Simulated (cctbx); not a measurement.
# Bonding in the diffraction of VPt₃

VPt₃, cubic, space group Pm3̄m (No. 221), with a = 3.918 Å. Static structure factors of the conventional cell, from a PBE density from GPAW (a 450 eV cutoff and 6 × 6 × 6 k-points), are set against those of free spherical atoms at the same places. The geometry is the one relaxed with PBE. The run is spin-polarised and started ferromagnetic. The right panel gives the relative changes of the structure factors for X-rays and for electrons, without the weakest reflections.

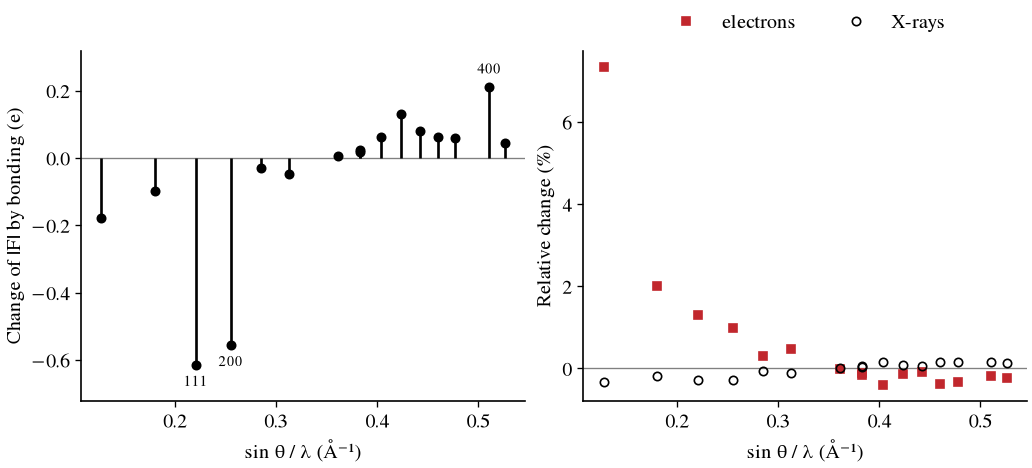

Among the reflections shown the largest change is on 111: |F| goes from 209.93 to 209.32 e, a change of −0.3 %. Past 0.36 Å⁻¹ no reflection shown changes by more than 0.21 e. The outer electrons, which bonding moves, are spread out in space, so they scatter to low angles; the compact cores rule the rest. Electrons feel the nuclei and the electrons together, and at low angles the two nearly cancel, so the same change of density weighs more: for electrons the structure factor of 100 changes by 7.3 %, for X-rays by −0.3 %.

| reflection | d (Å) | free atoms (e) | crystal (e) | change (e) |
| --- | --- | --- | --- | --- |
| 100 | 3.918 | 52.58 | 52.40 | −0.178 |
| 110 | 2.770 | 50.25 | 50.15 | −0.097 |
| 111 | 2.262 | 209.93 | 209.32 | −0.614 |
| 200 | 1.959 | 200.87 | 200.31 | −0.555 |
| 210 | 1.752 | 45.21 | 45.18 | −0.030 |
| 211 | 1.599 | 43.98 | 43.93 | −0.049 |
| 220 | 1.385 | 175.46 | 175.47 | 0.006 |
| 300 | 1.306 | 41.02 | 41.04 | 0.024 |

Whether VPt₃ takes this structure at room conditions isn't tested here.

Values given without a source come from calculations.

Measured cost of this study's runs, whether or not they are used above (VPt3), on shared hosts:

| program | run | level | atoms | k-mesh | cutoff | hardware | wall time |
| --- | --- | --- | --- | --- | --- | --- | --- |
| GPAW | SCF and density | PBE, spin-polarised | 4 | 6×6×6 | 450 eV | 4 MPI ranks of Arm Neoverse N1 | 30 s |
| cctbx | structure factors | – | – | – | – | 1 thread of Arm Neoverse N1 | 0.44 s |

Each time is that of one step. Some steps read the files of earlier runs, which need not all be listed here.
